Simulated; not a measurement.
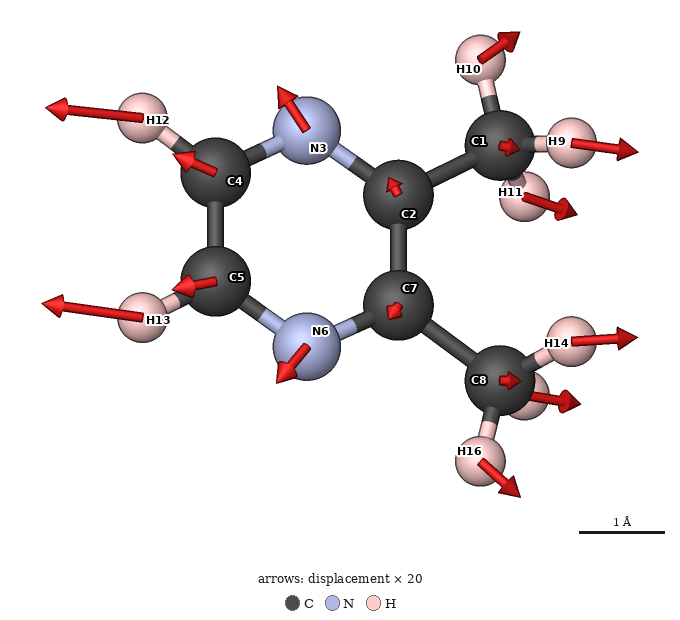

This is a relaxation of C6H8N2 (coarse preliminary run). The starting structure is drawn; red arrows show the displacements, magnified 20 times. The two geometries are superimposed by the best rigid fit.

A ball-and-stick model, seen at a tilt.

The start comes from a force field.

These are results of an electronic-structure code, RKS PBE-D4/def2-SVP, not measurements.

Input
```yaml
crystal:
  periodic: [false, false, false]
  atoms:
    - {symbol: C, position_ang: [-0.044220, -1.128780, -1.661600]}
    - {symbol: C, position_ang: [0.297400, -0.101480, -0.632910]}
    - {symbol: N, position_ang: [1.282100, 0.737240, -0.920870]}
    - {symbol: C, position_ang: [1.603840, 1.656210, -0.021420]}
    - {symbol: C, position_ang: [0.934340, 1.741870, 1.187180]}
    - {symbol: N, position_ang: [-0.052910, 0.909080, 1.485550]}
    - {symbol: C, position_ang: [-0.384030, -0.013100, 0.593330]}
    - {symbol: C, position_ang: [-1.499790, -0.938380, 0.952260]}
    - {symbol: H, position_ang: [0.079390, -2.130790, -1.253240]}
    - {symbol: H, position_ang: [0.608900, -1.006820, -2.520640]}
    - {symbol: H, position_ang: [-1.080750, -1.020230, -1.977680]}
    - {symbol: H, position_ang: [2.410450, 2.325190, -0.287780]}
    - {symbol: H, position_ang: [1.179590, 2.481070, 1.937130]}
    - {symbol: H, position_ang: [-1.151540, -1.970280, 0.954860]}
    - {symbol: H, position_ang: [-2.308190, -0.858350, 0.226850]}
    - {symbol: H, position_ang: [-1.874580, -0.682450, 1.938980]}
basis:
  gaussian: {orbitals: def2-SVP}
hamiltonian: {xc: pbe, dispersion: d4}
relax: {f_tol: 0.03, max_steps: 200}
```

Command:
```bash
dft run in.yaml --threads 2 --pin off --events-out ev --progress --plain --max-ram 32768MiB --backend cpu
```

Q: Atoms of which element are displaced furthest, and by how much?

A: Hydrogen: up to 0.062 Å, against 0.032 Å for nitrogen.

Q: Describe the change and its energy.

A: The largest moves after the best rigid fit, 0.062 Å, are those of H12 and H13. Largest moves by element: H 0.062 Å, N 0.032 Å, C 0.029 Å. Near-neighbour distances that change, for instance: C4–H12 1.081 → 1.105 Å, C2–C7 1.406 → 1.427 Å, C1–H10 1.086 → 1.105 Å, C2–N3 1.325 → 1.344 Å. Over 4 geometry steps the energy falls by 0.130 eV. Largest force component: 0.86 eV/Å at the start, 0.0088 eV/Å at the end.

Timing: the run behind this (16 atoms in its input) took 18 s of wall time on 2 threads of AMD EPYC 7R13. The host was shared, and the program was a development build.
